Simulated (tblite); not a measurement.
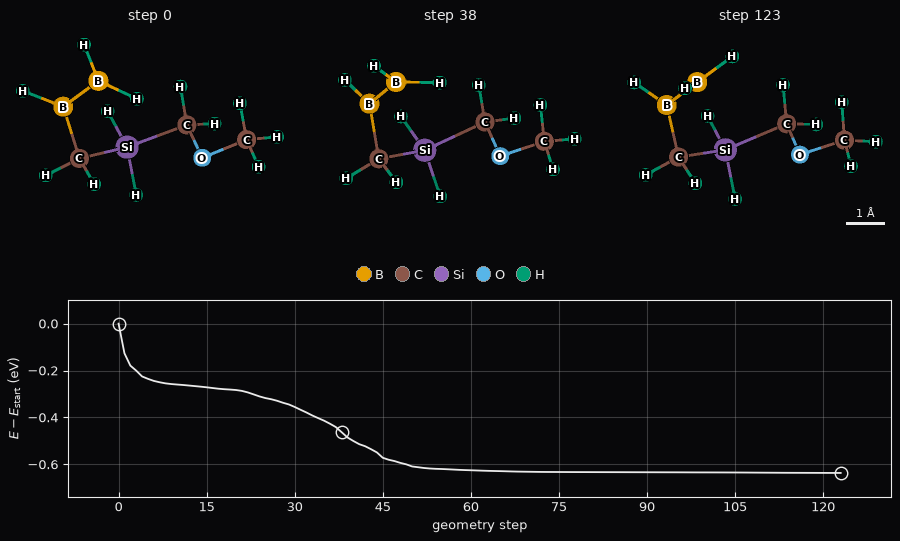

Frames of a relaxation of C₃H₁₂B₂OSi, marked on the history of the run. Style: ball-and-stick. Shown from a free direction.

Method: GFN2-xTB geometry optimisation, gas phase (tblite 0.8.0). 

### What happens along the run?

After 123 geometry steps the energy has fallen by 0.636 eV. An H atom moves most after the best rigid fit: 1.35 Å. By element the largest moves are H 1.35 Å, B 0.11 Å, O 0.11 Å, Si 0.09 Å, C 0.09 Å. Near-neighbour distances that change, for instance: C–Si 1.854 → 1.909 Å, B–C 1.612 → 1.569 Å, C–H 1.116 → 1.089 Å, B–B 1.653 → 1.627 Å. Bond angles that change, for instance: H–B–H 119.7° → 114.1°, Si–C–H 110.6° → 105.9°, B–C–H 108.1° → 112.8°. Among other motions, groups turn about B–B by about 90°. The run took 1.5 s on 1 thread of Arm Neoverse N1 (shared host). From step 0 to 38: an H atom moves most (0.92 Å), energy −0.463 eV. From step 38 to 123: an H atom moves most (0.76 Å), energy −0.174 eV.
